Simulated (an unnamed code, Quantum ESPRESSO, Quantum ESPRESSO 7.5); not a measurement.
## Thickness dependence of 1T-SiSe2

Aim: screening, gap and ionisation potential of 1T-SiSe2 against the number of layers.

Method: plane-wave DFT, PBE, PseudoDojo norm-conserving pseudopotentials (geometry by the unnamed code with PAW datasets; geometry under PBE and PBE-D3(BJ)), in Quantum ESPRESSO 7.5.

## Step 1: Set-up

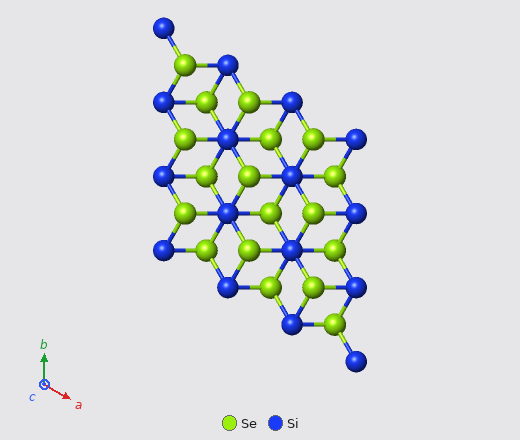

Start, viewed from above; selenium green, silicon blue. 3×3×1 cells are drawn. Some periodic images of atoms are drawn too.

The cell holds 3 atoms: 2 Se and 1 Si. Cell: a = 3.510 Å, b = 3.510 Å, c = 18.808 Å, α = 90.0°, β = 90.0°, γ = 120.0°. It derives from SiSe2. Vacuum lies along c.

This sheet is a model structure: its symmetry is held, and its stability is not tested here.

## Step 2: Geometry from the unnamed code, 1 layer

The geometry comes first, from a plane-wave PAW code, so that the later runs on this slab share one structure.

Contents of input.yaml:

```yaml
crystal:
  lattice:
    - [3.51, 0.0, 0.0]
    - [-1.755, 3.0397491673, 0.0]
    - [0.0, 0.0, 18.8080497781]
  atoms:
    - { symbol: Se, position: [0.6666666667, 0.3333333333, 0.4519341506] }
    - { symbol: Si, position: [0.0, 0.0, 0.5] }
    - { symbol: Se, position: [0.3333333333, 0.6666666667, 0.5480658494] }
kpoints:
  mp_grid: { grid: [12, 12, 1] }
hamiltonian:
  xc: pbe
scf:
  occupations: { method: fermi_dirac, width: 0.05 }
  convergence: { dr2_threshold: 1.0e-08 }
efield:
  axis: 3
  dipole_correction: true
  ramp_position: 0.97
  ramp_width: 0.04
relax:
  f_tol: 0.01
  cell: { fix: [c, alpha, beta] }
output:
  write_potential: true
  write_density: true
  volumetric_format: npy
```

Started as:

```bash
$ dft run input.yaml --threads 4 --pin off --max-ram 16384MiB --backend cpu --events-out ev --progress --plain --runs-dir out
```

Numbers of over 12 decimals in the logs are rounded to 6 here.

What it wrote:

```text
Warning: relax.cell: scf.convergence.dr2_threshold = 1e-8 eV is looser than the 3e-10 eV advised for a relaxation that steers and ends on the stress (1e-10 eV for each atom of the cell: 3). What an SCF threshold leaves in a stress goes as its square root, and in the free energy as the threshold itself, and one threshold admits the most on a small cell: [figures from the program's tests cut] Set scf.convergence.dr2_threshold to 3e-10 eV or tighter. The threshold is an SCF's pass mark: one that does not reach it within its budget of iterations ends unconverged, or closes short of it on a stop that the run arms, and scf.convergence.dr2_threshold's page says what that costs each kind of run
Engine: dft, aarch64-unknown-linux-gnu
Pseudopotentials: kind: paw
Pseudopotential: Se, paw, valence charge 16, recommended cutoff 420 eV (normal), Se.paw
Pseudopotential: Si, paw, valence charge 4, recommended cutoff 420 eV (normal), Si.paw
Functional definition: PBE
  parameter kappa = 0.804
  parameter beta = 0.066725
  exchange = pbe_x(kappa = kappa, mu = beta*pi^2/3)
  correlation = pbe_c(beta = beta)
Crystal: 3 atoms, lattice volume = 200.673 Å³
Basis set: ecut = 420 eV, 3897 PW (Γ), exchange–correlation on 48×48×256 points (8 copies of the dense FFT grid, shifted against one another)
Bands: 22, of which v1, the nominal top of the filled ones, is band 18 counted from 1 (17 counted from 0)
Symmetry: 6 space group operations
k-points: 19 of 144 (time reversal used)
Non-local potential: Se, projectors of the file, l = 0: 2, l = 1: 2, l = 2: 3, l = 3: 1
Non-local potential: Si, projectors of the file, l = 0: 2, l = 1: 2, l = 2: 2
PAW form: soft (Blöchl's): semilocal exchange-correlation on the pseudo side does not see the compensation charge
PAW one-centre angular grid: Se, 590 points (default); XC on 64 Gauss nodes
PAW one-centre angular grid: Si, 110 points (default); XC on 64 Gauss nodes
Initial density: superposition of atomic densities (neutral atoms: chi_scale 0, normalization atom), corrected by the library's trained network
Initial wavefunctions: pseudopotential atomic-orbital guess
Functional: x = pbe(κ = 0.804, μ = 0.219515), c = pbe(β = 0.066725)
SCF iter   1: F=—  HF=-11571.200634 eV  |F-HF|=—  |Δ(HF+E_count)|=         —  Δρ=2.72e-3  dr2=1.39e-2  ethr=1.77e-3  p=-0.000 e·Å  D=-1.11e-4 V/Å  ΔV_dip=0.00 eV  dr2_dipole=1.58e-7  V_vac-E_F(+/−)=4.49/4.48 eV  ⟨swp⟩=8.5  Hψ=2528  notcnv=0
efield: sawtooth ramp at fractional position 0.9700 (set: `efield.ramp_position`, or a place that a band, a saddle search or an elastic batch's reference lends), width 0.0400; the density the first Hamiltonian is built on has a dipole p = -0.000 e·Å; the dipole correction subtracts the counter field D = -1.11e-4 V/Å, which shifts the + side's vacuum level by +0.00 eV against the − side's; the planar-averaged density in the ramp window peaks in size at 1.7e-5 e/Å³
preconditioner: auto → none  [insulator: Δε(μ)=1.001 eV  Ē_g=11.479 eV  σ=0.050 eV  W_gap=1.00  n_scr=12 (ndim 8)  ℏωp=10.5 eV  f_vac=0.706  D(μ)=0.00/eV (n_scr^D=0)  ε∞_Penn≈1.8]
SCF iter   2: F=—  HF=-11571.198035 eV  |F-HF|=—  |Δ(HF+E_count)|=   2.60e-3  Δρ=1.14e-3  dr2=1.86e-3  ethr=3.86e-5  p=0.000 e·Å  D=1.56e-4 V/Å  ΔV_dip=-0.00 eV  dr2_dipole=1.09e-6  V_vac-E_F(+/−)=4.46/4.46 eV  ⟨swp⟩=3.3  Hψ=911  notcnv=0
SCF iter   3: F=—  HF=-11571.199588 eV  |F-HF|=—  |Δ(HF+E_count)|=   1.55e-3  Δρ=4.28e-4  dr2=5.10e-4  ethr=5.17e-6  p=-0.001 e·Å  D=-7.88e-4 V/Å  ΔV_dip=0.01 eV  dr2_dipole=1.40e-5  V_vac-E_F(+/−)=4.54/4.53 eV  ⟨swp⟩=3.6  Hψ=820  notcnv=0
SCF iter   4: F=—  HF=-11571.199760 eV  |F-HF|=—  |Δ(HF+E_count)|=   1.72e-4  Δρ=1.67e-4  dr2=3.30e-4  ethr=1.42e-6  p=0.002 e·Å  D=1.75e-3 V/Å  ΔV_dip=-0.03 eV  dr2_dipole=7.40e-5  V_vac-E_F(+/−)=4.50/4.54 eV  ⟨swp⟩=2.6  Hψ=639  notcnv=0
SCF iter   5: F=—  HF=-11571.199719 eV  |F-HF|=—  |Δ(HF+E_count)|=   4.07e-5  Δρ=9.83e-5  dr2=6.51e-5  ethr=9.17e-7  p=-0.001 e·Å  D=-7.70e-4 V/Å  ΔV_dip=0.01 eV  dr2_dipole=1.32e-5  V_vac-E_F(+/−)=4.53/4.52 eV  ⟨swp⟩=2.0  Hψ=485  notcnv=0
SCF iter   6: F=—  HF=-11571.199739 eV  |F-HF|=—  |Δ(HF+E_count)|=   1.98e-5  Δρ=4.16e-5  dr2=3.60e-6  ethr=1.81e-7  p=-0.000 e·Å  D=-1.40e-4 V/Å  ΔV_dip=0.00 eV  dr2_dipole=3.40e-7  V_vac-E_F(+/−)=4.53/4.53 eV  ⟨swp⟩=2.1  Hψ=488  notcnv=0
SCF iter   7: F=—  HF=-11571.199729 eV  |F-HF|=—  |Δ(HF+E_count)|=   9.69e-6  Δρ=1.08e-5  dr2=2.84e-7  ethr=9.99e-9  p=-0.000 e·Å  D=-4.04e-5 V/Å  ΔV_dip=0.00 eV  dr2_dipole=1.36e-8  V_vac-E_F(+/−)=4.53/4.53 eV  ⟨swp⟩=2.8  Hψ=883  notcnv=0
SCF iter   8: F=—  HF=-11571.199729 eV  |F-HF|=—  |Δ(HF+E_count)|=   5.03e-7  Δρ=1.00e-5  dr2=3.19e-7  ethr=7.88e-10  p=-0.000 e·Å  D=-1.30e-5 V/Å  ΔV_dip=0.00 eV  dr2_dipole=3.46e-10  V_vac-E_F(+/−)=4.53/4.53 eV  ⟨swp⟩=3.0  Hψ=824  notcnv=0
SCF iter   9: F=—  HF=-11571.199729 eV  |F-HF|=—  |Δ(HF+E_count)|=   3.75e-7  Δρ=2.71e-6  dr2=2.67e-8  ethr=7.88e-10  p=-0.000 e·Å  D=-1.71e-5 V/Å  ΔV_dip=0.00 eV  dr2_dipole=4.80e-11  V_vac-E_F(+/−)=4.53/4.53 eV  ⟨swp⟩=2.0  Hψ=760  notcnv=0
SCF iter  10: F=-11571.199729 eV  HF=-11571.199729 eV  |F-HF|=1.46e-10  |Δ(HF+E_count)|=   3.26e-8  Δρ=2.01e-7  dr2=1.05e-10  ethr=2.78e-11  p=-0.000 e·Å  D=-1.64e-5 V/Å  ΔV_dip=0.00 eV  dr2_dipole=1.38e-12  V_vac-E_F(+/−)=4.53/4.53 eV  ⟨swp⟩=10.9  Hψ=3110  notcnv=0
SCF 1 converged in 10 iterations: F = -11571.199729 eV  dr2 = 1.05e-10
  greatest PAW one-centre occupation: 1.000 electrons in one spin orbital (limit 2), on the Se atom at site 0 (counted from 0), in its partial waves of l = 2
relax step   1: F+E_penalty+E_count = -11571.19972900 eV  Δ(F+E_penalty+E_count) = +0.000e0 eV  max|allowed force component| = 6.942e0 eV/Å  Δτ_max = 0.0000 Å  P = +12.230 GPa  Ω = 200.673 Å³  fix = [c, alpha, beta]  reactions: c +10.022 GPa  (10 SCF iters, accepted)
Crystal: 3 atoms, lattice volume = 205.607 Å³
Basis set: ecut = 420 eV, 3957 PW (Γ), exchange–correlation on 48×48×256 points (8 copies of the dense FFT grid, shifted against one another)
Initial density: handed on by an earlier stage of this run
Initial wavefunctions: those handed on with the density
iter 1 solved again at ethr=7.45e-4 eV; its pass at ethr=3.10e-3 eV (dr2=2.68e-1 eV) is discarded
SCF iter   1: F=—  HF=-11573.664191 eV  |F-HF|=—  |Δ(HF+E_count)|=         —  Δρ=8.00e-3  dr2=2.63e-1  ethr=7.45e-4  p=0.000 e·Å  D=1.94e-5 V/Å  ΔV_dip=-0.00 eV  dr2_dipole=1.33e-9  V_vac-E_F(+/−)=4.91/4.91 eV  ⟨swp⟩=1.2  Hψ=2948  notcnv=0
[...]
SCF iter   8: F=—  HF=-11574.716915 eV  |F-HF|=—  |Δ(HF+E_count)|=   1.78e-7  Δρ=4.91e-6  dr2=5.69e-8  ethr=3.53e-9  p=-0.000 e·Å  D=-1.87e-5 V/Å  ΔV_dip=0.00 eV  dr2_dipole=1.25e-8  V_vac-E_F(+/−)=5.69/5.69 eV  ⟨swp⟩=2.1  Hψ=516  notcnv=0
SCF iter   9: F=-11574.716915 eV  HF=-11574.716915 eV  |F-HF|=1.03e-8  |Δ(HF+E_count)|=   7.58e-9  Δρ=1.31e-6  dr2=9.50e-9  ethr=2.78e-11  p=-0.000 e·Å  D=-3.65e-6 V/Å  ΔV_dip=0.00 eV  dr2_dipole=2.49e-9  V_vac-E_F(+/−)=5.69/5.69 eV  ⟨swp⟩=10.0  Hψ=2720  notcnv=0
SCF 3 converged in 9 iterations: F = -11574.716915 eV  dr2 = 9.50e-9
relax step   3: F+E_penalty+E_count = -11574.71691495 eV  Δ(F+E_penalty+E_count) = -1.122e0 eV  max|allowed force component| = 1.773e0 eV/Å  Δτ_max = 0.1945 Å  P = +1.852 GPa  Ω = 204.323 Å³  energy of the carried Pulay correction = -1.406e-4 eV  fix = [c, alpha, beta]  reactions: c +3.597 GPa  (9 SCF iters, accepted)
[...]
relax step   4: F+E_penalty+E_count = -11574.92210207 eV  Δ(F+E_penalty+E_count) = -2.052e-1 eV  max|allowed force component| = 5.285e-1 eV/Å  Δτ_max = 0.1943 Å  P = +0.107 GPa  Ω = 193.933 Å³  energy of the carried Pulay correction = +2.664e-4 eV  fix = [c, alpha, beta]  reactions: c -1.297 GPa  (9 SCF iters, accepted)
[...]
relax step   5: F+E_penalty+E_count = -11574.96304285 eV  Δ(F+E_penalty+E_count) = -4.094e-2 eV  max|allowed force component| = 1.049e-1 eV/Å  Δτ_max = 0.0574 Å  P = +0.208 GPa  Ω = 199.585 Å³  energy of the carried Pulay correction = +4.240e-5 eV  fix = [c, alpha, beta]  reactions: c +0.243 GPa  (8 SCF iters, accepted)
[...]
relax step   6: F+E_penalty+E_count = -11574.96409087 eV  Δ(F+E_penalty+E_count) = -1.048e-3 eV  max|allowed force component| = 1.533e-2 eV/Å  Δτ_max = 0.0070 Å  P = -0.050 GPa  Ω = 200.752 Å³  energy of the carried Pulay correction = -3.061e-6 eV  fix = [c, alpha, beta]  reactions: c -0.033 GPa  (8 SCF iters, accepted)
[...]
relax step   7: F+E_penalty+E_count = -11574.96417247 eV  Δ(F+E_penalty+E_count) = -8.160e-5 eV  max|allowed force component| = 4.199e-4 eV/Å  Δτ_max = 0.0006 Å  P = -0.000 GPa  Ω = 200.437 Å³  energy of the carried Pulay correction = +9.174e-6 eV  fix = [c, alpha, beta]  reactions: c +0.003 GPa  (6 SCF iters, accepted)
Initial wavefunctions: pseudopotential atomic-orbital guess (no wavefunctions were taken with the density)
iter 1 solved again at ethr=3.99e-7 eV; its pass at ethr=3.10e-3 eV (dr2=1.44e-4 eV) is discarded
SCF iter   1: F=—  HF=-11574.964177 eV  |F-HF|=—  |Δ(HF+E_count)|=         —  Δρ=1.29e-6  dr2=4.57e-9  ethr=3.99e-7  p=-0.000 e·Å  D=-6.13e-6 V/Å  ΔV_dip=0.00 eV  dr2_dipole=8.79e-10  V_vac-E_F(+/−)=5.40/5.40 eV  ⟨swp⟩=4.1  Hψ=3571  notcnv=0
efield: sawtooth ramp at fractional position 0.9700 (set: `efield.ramp_position`, or a place that a band, a saddle search or an elastic batch's reference lends), width 0.0400; the density the first Hamiltonian is built on has a dipole p = -0.000 e·Å; the dipole correction subtracts the counter field D = -6.13e-6 V/Å, which shifts the + side's vacuum level by +0.00 eV against the − side's; the planar-averaged density in the ramp window peaks in size at 2.1e-6 e/Å³
eigensolver tolerance schedule: the retry pair's looser diagonalisation over-reported the residual by 31409.75 of it (diagonalisation noise at an unbounded share of the residual, at the tolerance the schedule requests for it); recorded, not acted on — ethr = c·dr2/N_el stays at c = 1.0e-1
preconditioner: auto → none  [insulator: Δε(μ)=0.492 eV  Ē_g=9.989 eV  σ=0.050 eV  W_gap=0.98  n_scr=12 (ndim 8)  ℏωp=10.5 eV  f_vac=0.657  D(μ)=0.02/eV (n_scr^D=0)  ε∞_Penn≈2.1]
SCF iter   2: F=—  HF=-11574.964165 eV  |F-HF|=—  |Δ(HF+E_count)|=   1.23e-5  Δρ=1.44e-6  dr2=3.32e-8  ethr=1.27e-11  p=0.000 e·Å  D=1.38e-5 V/Å  ΔV_dip=-0.00 eV  dr2_dipole=1.02e-8  V_vac-E_F(+/−)=5.40/5.40 eV  ⟨swp⟩=14.5  Hψ=3522  notcnv=0
SCF iter   3: F=-11574.964165 eV  HF=-11574.964165 eV  |F-HF|=3.02e-9  |Δ(HF+E_count)|=   4.32e-9  Δρ=6.74e-7  dr2=2.96e-9  ethr=1.27e-11  p=-0.000 e·Å  D=-5.85e-6 V/Å  ΔV_dip=0.00 eV  dr2_dipole=8.00e-10  V_vac-E_F(+/−)=5.40/5.40 eV  ⟨swp⟩=7.0  Hψ=2455  notcnv=0
SCF 8 converged in 3 iterations: F = -11574.964165 eV  dr2 = 2.96e-9
relax step   8: F+E_penalty+E_count = -11574.96416510 eV  Δ(F+E_penalty+E_count) = +7.371e-6 eV  max|allowed force component| = 4.177e-4 eV/Å  Δτ_max = 0.0000 Å  P = -0.003 GPa  Ω = 200.437 Å³  fix = [c, alpha, beta]  reactions: c +0.001 GPa  stress off target by 4.31e-3 GPa on what of the cell is left free  SCF on the basis re-selected at this cell (its energy is not comparable with the rows above)  (3 SCF iters)
basis re-selected at this cell: Δ(F+E_penalty+E_count) = +7.371e-6 eV, ΔP = -0.002 GPa vs the last step (what re-selecting the basis moved, of the pressure what is left beyond the Pulay correction that the steps carried, after the strain that the cell walked since its last selection, with what the two solves' SCF thresholds leave and, on support functions, any second-order correction that the steps lacked; it is no m [...]
SCF converged after 3 iterations
Free energy (F): -11574.964165 eV
Harris-Foulkes:  -11574.964165 eV  (|F-HF|=3.02e-9)
Internal energy: -11574.963839 eV  (E = F + TS)
E sigma→0 (E₀):  -11574.964002 eV
Entropy (-TS):   -0.000326 eV (-0.109 meV/atom)
Fermi energy:    -1.004052 eV
Dipole field:    D = 0.000032 V/Å  (p = 0.000036 e·Å, saw-weighted, corrected)
Work function:   Φ+ = 5.3955 eV   Φ− = 5.3961 eV
Levels:          The Fermi level and band energies are counted from a zero that moves with the ramp; work functions are not
--- Per-component energies (eV) ---
  E_band       = -1075.890702
  E_kinetic    = 279.834201
  E_local      = -23526.134240  (includes V_loc(G=0)·N_el)
  E_nonlocal   = -1167.895780
  E_hartree    = 11573.391852
  E_xc         = -264.387813
  E_vxc        = -244.254886  (∫ρ·V_xc dr)
  E_paw        = -4334.911223  (= ΣΔE_a)
  E_vpaw       = 435.778459  (= ΣTr[D̂ρ^β])
  E_aug_tail   = -0.001201  (compensation charges beyond the density's cutoff)
  E_efield     = 0.000000  (sawtooth field / dipole correction)
  E_vefield    = -0.000218  (∫n·V_field dr)
  E_ewald      = 5865.140365
  E_smearing   = -0.000326  (= −TS)
  E_closure    = 0.000000  (closes the sum)
  Σ components = -11574.964165   (vs F -11574.964165, Δ=0.00e0)
--- Forces (eV/Å), atoms counted from 1 ---
  atom   1  Se    -0.00000000     0.00000000    -0.00041613
  atom   2  Si     0.00000000    -0.00000000    -0.00000858
  atom   3  Se     0.00000000    -0.00000000     0.00041425
  max |Σ_I F_I| component: 1.05e-5 eV/Å
--- Stress (GPa, compression-positive) ---
       -0.004311       0.000000       0.000000
        0.000000      -0.004311      -0.000000
        0.000000      -0.000000       0.000988
  P = ⅓ Tr σ = -0.0025 GPa (-0.025 kbar)
--- Band table (eV; the first three rows and the last of 19) ---
  k-point 0: bands = [... 14 lower, -1.7792, -1.7792, -1.5868, -1.5868, 0.9663, 2.2260, 3.0636, 3.0636]
  k-point 1: bands = [... 14 lower, -2.6305, -2.2560, -1.9273, -1.3209, 1.5007, 2.5991, 3.0767, 3.2334]
  k-point 2: bands = [... 14 lower, -2.9058, -2.8619, -2.5311, -1.2756, 1.4354, 2.8444, 3.6931, 4.0406]
  k-point 18: bands = [... 14 lower, -5.9837, -5.5573, -2.4808, -2.4808, 0.7698, 4.2412, 4.2412, 5.2798]
--- Relaxed structure (7 steps of the walk, 7 accepted, 1 SCFs on fresh bases) ---
  F+E_penalty+E_count = -11574.96416510 eV   max|allowed force component| = 4.177e-4 eV/Å   (the final SCF, on the basis selected at the relaxed cell)
  cell:  # Å, volume = 200.4370 Å³
    - [3.507936, 0, 0]
    - [-1.753968, 3.037962, 0]
    - [0, 0, 18.8080497781]
  atoms:
    - { symbol: Se, position: [0.666667, 0.333333, 0.423609] }
    - { symbol: Si, position: [0, 0, 0.500000] }
    - { symbol: Se, position: [0.333333, 0.666667, 0.576391] }
```

Run time: 20 s. Hardware: 4 threads of Arm Neoverse V1, shared host; peak memory 0.48 GiB.

Relaxation path:

```
step  energy less that of the first step (eV)  largest force component (eV/Å)  pressure (GPa)  volume (Å³)
   1                                   0.0000                          6.9424           12.23       200.67
   2                                  -2.3953                          4.0476            5.62       205.61
   3                                  -3.5172                          1.7726            1.85       204.32
   4                                  -3.7224                          0.5285            0.11       193.93
   5                                  -3.7633                          0.1049            0.21       199.58
   6                                  -3.7644                          0.0153           -0.05       200.75
   7                                  -3.7644                          0.0004            0.00       200.44
  8*                                  -3.7644                          0.0004            0.00       200.44
```

Relaxation steps marked * repeat the geometry before them on a plane-wave basis chosen anew for their cell, so energy and pressure can jump there.

Forces are held to the 6 operations that the run works with; a distortion that breaks them can't arise in this run.

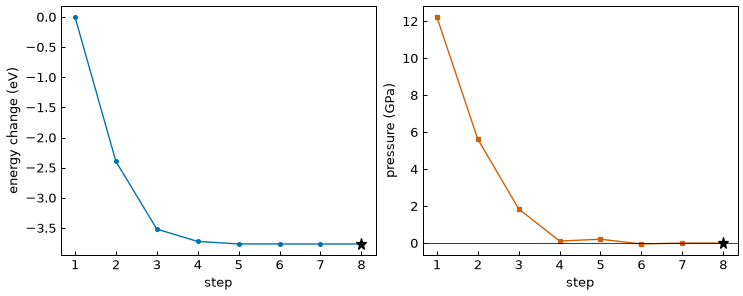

Energy and pressure along the relaxation. Stars mark steps on a basis chosen anew.

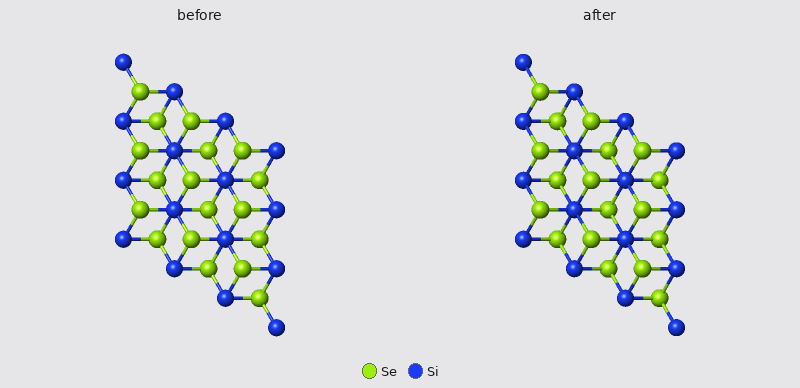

The structure before and after the relaxation, drawn at the same scale.

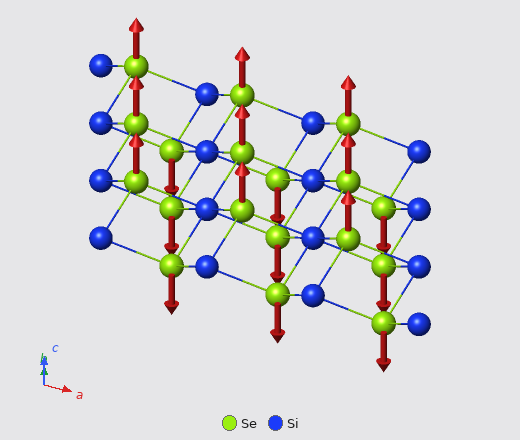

Displacements in the relaxation, exaggerated, measured against the changing cell; the longest in the cell stands for 0.53 Å. 3×3×1 cells are drawn. Some periodic images of atoms are drawn too.

```
cell as run  before  after  change
      a (Å)   3.510  3.508  -0.1 %
      b (Å)   3.510  3.508  -0.1 %
```

The atoms that moved most (Å, along periodic axes as changes of fractional coordinates times the final cell, across vacuum about the mean position):

```csv
atom,dx,dy,dz,length
Se1,0.000,0.000,-0.533,0.533
Se3,0.000,0.000,0.533,0.533
```

Final coordinates:

```xyz
3
Lattice="3.5079 0.0000 0.0000 -1.7540 3.0380 0.0000 0.0000 0.0000 18.8080" Properties=species:S:1:pos:R:3
Se    1.7540    1.0127    7.9673
Si    0.0000    0.0000    9.4040
Se    0.0000    2.0253   10.8408
```

This step gave:

```
free energy                                                      : -11574.9642 eV
energy at zero smearing                                          : -11574.9640 eV
Fermi energy                                                     : -1.004 eV
gap by band count                                                : 0.4923 eV
symmetry operations                                              : 6
dipole along the normal                                          : 3.56e-5 e·Å
vacuum level at the upper face over a Fermi level inside the gap : 5.396 eV
vacuum level at the lower face over a Fermi level inside the gap : 5.396 eV
```

(Continued in part 2 of 8.)

[Logs are printed without paths, hosts, clocks, repeated set-up lines and the standing remarks that a program may print on its own settings, such as how far it seeks lower states.]

[Hosts, paths, dates, database ids (printed as entryN), source tags and the programs' standing remarks are cut or masked in the printed files.]

[Maps of the electrostatic potential energy from the unnamed code leave out the sawtooth potential of an applied field or a dipole correction, so their vacuum need not be flat; planar profiles and work functions include it.]
